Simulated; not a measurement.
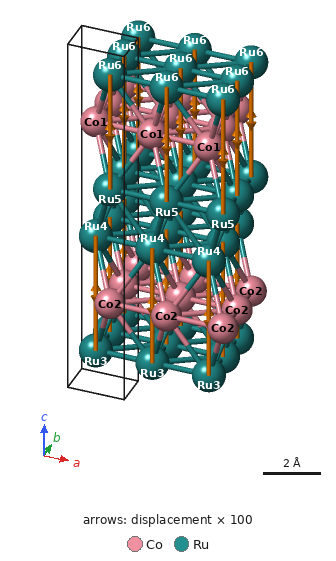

A relaxation of solid CoRu2 (a generated structure, set up in P6_3/mmc) (coarse preliminary run). The starting structure is drawn; orange arrows show the displacements (the part carried along by the change of the cell is left out), magnified 100 times.

Style: ball-and-stick. Shown: the cell of the calculation, repeated 3 × 3 × 1 with one cell outlined, slightly off an axis.

Method: DFT PBE, scalar-relativistic, plane waves, PAW.

Input
```yaml
crystal:
  lattice:
    - [2.6254761, 0.0, 0.0]
    - [-1.31273805, 2.273729, 0.0]
    - [0.0, 0.0, 12.4643645]
  atoms:
    - { symbol: Co, position: [0.33333333, 0.66666667, 0.75], spin: 3.0 }
    - { symbol: Co, position: [0.66666667, 0.33333333, 0.25], spin: 3.0 }
    - { symbol: Ru, position: [0.33333333, 0.66666667, 0.08333333] }
    - { symbol: Ru, position: [0.33333333, 0.66666667, 0.41666667] }
    - { symbol: Ru, position: [0.66666667, 0.33333333, 0.58333333] }
    - { symbol: Ru, position: [0.66666667, 0.33333333, 0.91666667] }
basis:
  ecutwfc: 420
kpoints:
  mp_grid: { grid: [6, 6, 2] }
hamiltonian:
  xc: pbe
scf:
  occupations: { method: gaussian, width: 0.1 }
  lower_state_search: "off"
output:
  forces: true
  stress: true
  eigenvalues: true
  populations: true
magnetization:
  spin_polarized: true
relax:
  adjacent_minimum: "off"
  f_tol: 0.04
  max_steps: 70
  cell: { stress_tol: 0.4 }
```

Launched with:
```bash
dft run input.yaml --threads 1 --pin off --max-ram 2560MiB --backend cpu --events-out ev --progress --plain --runs-dir out
```

Question: Atoms of which element are displaced furthest, and by how much?

Answer: Ruthenium: up to 0.025 Å, against 0.000 Å for cobalt.

Question: Describe the change and its energy.

Answer: The largest moves relative to the cell, 0.025 Å, are those of Ru3, Ru4, Ru5 and Ru6. Ru5 goes along +c. Co stays in place. The drawn cell changes as follows: a = b 2.625 → 2.685 Å (+2.2 %), c 12.464 → 12.447 Å (−0.1 %); the volume changes by +4.4 %. Some distances before and after: Ru3–Ru3 2.625 → 2.685 Å, Co1–Co1 2.625 → 2.685 Å, Ru3–Ru6 2.572 → 2.630 Å. The space group stays P6_3/mmc (No. 194). Over 3 accepted moves (4 points after the start) the energy falls by 34.5 meV per atom. Largest force component: 0.76 eV/Å at the start, 0.018 eV/Å at the end. The pressure goes from 14.47 to 0.01 GPa. The SCF was repeated once at an unchanged geometry on a basis and grid sized afresh for the cell, which shifted the energy by 0.4 meV per atom at most.

Limits of the set-up: the k-point mesh may be coarse for a cell with partly filled bands.

Run time: the PBE cell relaxation behind this (6 atoms in its input) took 51 s of wall time on one thread of Arm Neoverse V1, with a peak memory of 0.43 GiB. The host was shared, so the time is rough. The program was a development build.
